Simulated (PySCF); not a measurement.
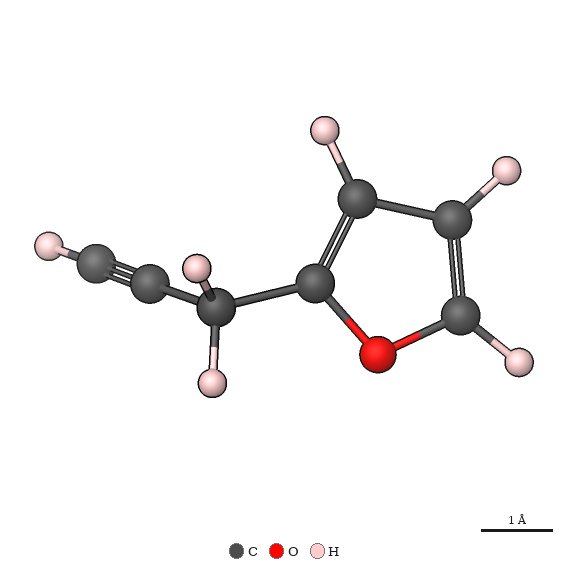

The picture shows a molecular structure as a ball-and-stick model.

The computed structure is the end point of a GFN2-xTB optimisation. No frequency run is at hand to confirm it as a minimum.

> Give the formula.

C7H6O, 14 atoms: 7 carbon, 6 hydrogen and 1 oxygen.

> How many bonds of each kind are drawn?

6 C–C, 6 C–H, 2 C–O.

> What is the point group of this geometry?

C1.

More results for the same structure follow; atom numbers are the same in all pictures, views and colours differ.

### Shape

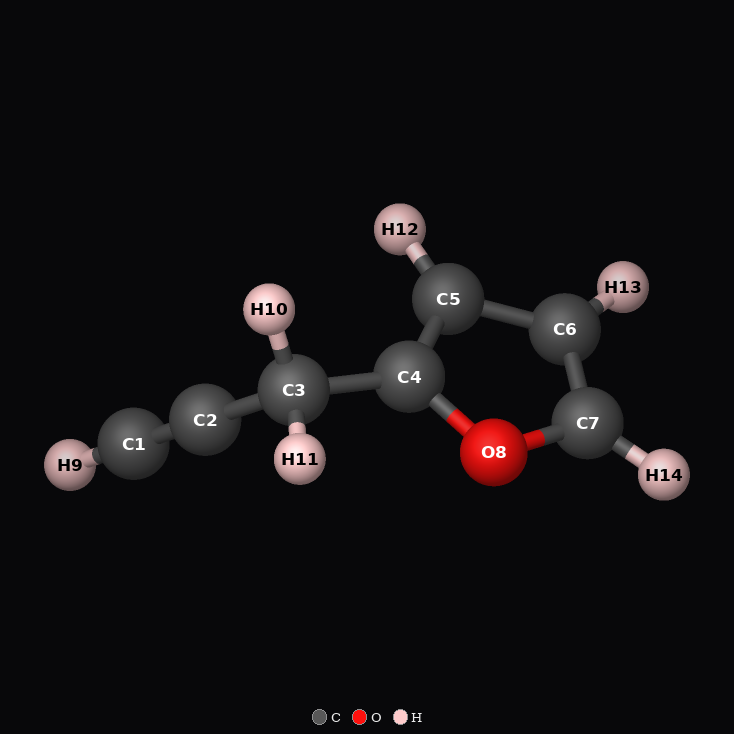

The atoms are numbered. No frequency run is at hand to confirm it as a minimum.

> What is the geometry at C7?

C7 has 3 neighbours (C6 at 1.36, O8 at 1.34, H14 at 1.07 Å); the arrangement is trigonal planar.

> What is the geometry at C6?

C6 has 3 neighbours (C5 at 1.42, C7 at 1.36, H13 at 1.07 Å); the arrangement is trigonal planar.

> What is the geometry at C5?

C5 has 3 neighbours (C4 at 1.36, C6 at 1.42, H12 at 1.07 Å); the arrangement is trigonal planar.

> What is the geometry at C1?

C1 has 2 neighbours (C2 at 1.20, H9 at 1.05 Å); the arrangement is linear.

> Which bond is the longest?

C3–C4, 1.496 Å.

> What is the dihedral angle C5–C6–C7–O8?

0° in size, that is syn (eclipsed).

### NMR shielding

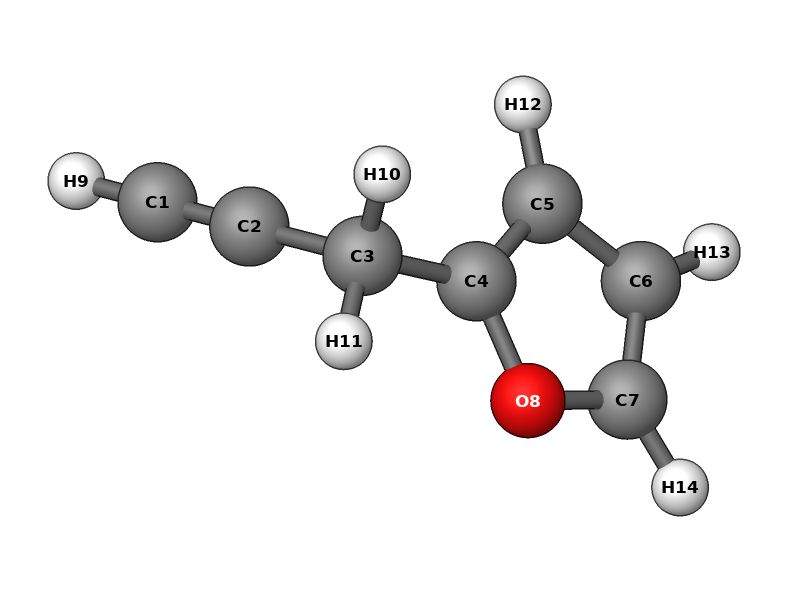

No frequency run is at hand to confirm it as a minimum. Properties computed with GIAO PBE0/pcSseg-1 NMR shielding, non-relativistic, gas phase (PySCF 2.14.0). Principal shieldings σ11 ≤ σ22 ≤ σ33, span Ω = σ33 − σ11, skew κ = 3(σiso − σ22)/Ω.

Give the shielding tensors of the O atoms.

```tsv
atom	σ11	σ22	σ33	σiso	Ω	κ
O8	−99.3	−50.9	228.7	26.2	328.0	0.70
```

Shieldings and span in ppm.

### Electronic properties

No frequency run is at hand to confirm it as a minimum. Level of theory: PBE0/def2-SVPD, gas phase (PySCF 2.14.0). Excitations: vertical, linear response.

Predict the main results.

- dipole moment: 0.65 D
- HOMO energy (Kohn–Sham orbital): −6.51 eV
- LUMO energy (Kohn–Sham orbital): 0.11 eV
- HOMO–LUMO gap: 6.61 eV
- mean static polarisability: 79.2 bohr³
- lowest vertical singlet excitation: 5.94 eV
- its oscillator strength: 0.235

### Charges

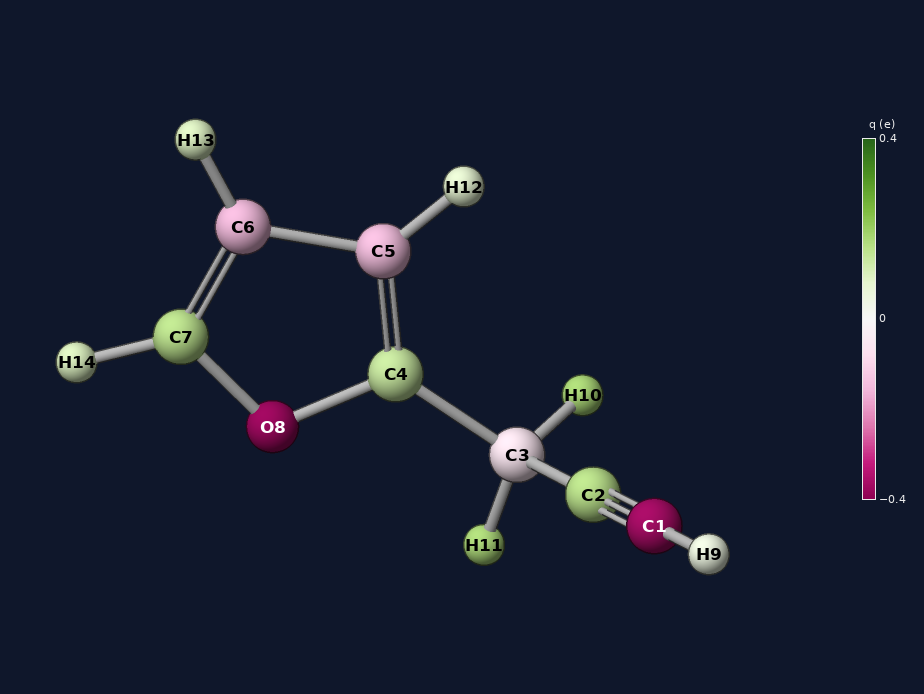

Atoms are coloured by their Mulliken charges. No frequency run is at hand to confirm it as a minimum. Properties computed with PBE0/pcSseg-1, gas phase (PySCF 2.14.0).

Give the Mulliken charges atom by atom.

| atom | value (e) |
| --- | --- |
| C1 | −0.36 |
| C2 | 0.15 |
| C3 | −0.05 |
| C4 | 0.13 |
| C5 | −0.14 |
| C6 | −0.15 |
| C7 | 0.15 |
| O8 | −0.37 |
| H9 | 0.04 |
| H10 | 0.17 |
| H11 | 0.17 |
| H12 | 0.07 |
| H13 | 0.09 |
| H14 | 0.10 |

Mulliken values depend strongly on the basis set and can even reverse the polarity of a bond.

Wall time of the runs with 14 atoms in the input: PBE0/pcSseg-1 NMR shielding, 53 s; TDDFT PBE0/def2-SVPD, 78 s. They ran on one thread (processor not recorded). This isn't a like-for-like benchmark.
